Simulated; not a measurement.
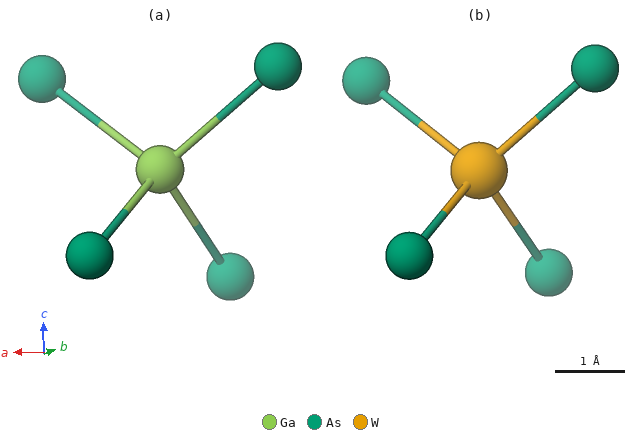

Left: perfect GaAs. Right: the same region with one point defect, after relaxing the atoms in a supercell of 64 sites. Style: ball-and-stick. Shown: the atoms within 3.8 Å of one point, from a free direction.

Theory: DFT, PBEsol, PAW, plane waves. Set-up: plane-wave cutoff 420 eV; k-point mesh 1 × 1 × 1; mesh shifted by (0.25, 0.25, 0.25); collinear spin. Fermi-Dirac smearing of 0.01 eV. A uniform background neutralises the charged cell. The axes drawn are those of the host's conventional cell.

What kind of defect was made?

Answer. A gallium atom is replaced by tungsten.

The charge state of the cell is −1.

What does the relaxation do around it?

Answer. In the host the Ga atom has 4 As at 2.45 Å; the W atom ends with 4 As at 2.40 to 2.43 Å. Of the host's atoms, an arsenic atom moves furthest from its site, by 0.07 Å. The cell ends without a net magnetic moment.

Limits of the set-up: the cell is charged, on a uniform background, and energies carry no finite-size correction.

The PBEsol relaxation behind this (64 atoms in its input) took 11 s on one NVIDIA GB200 GPU, with 8 threads of Arm Neoverse V2. The machine was shared with other jobs. The program was a development build.
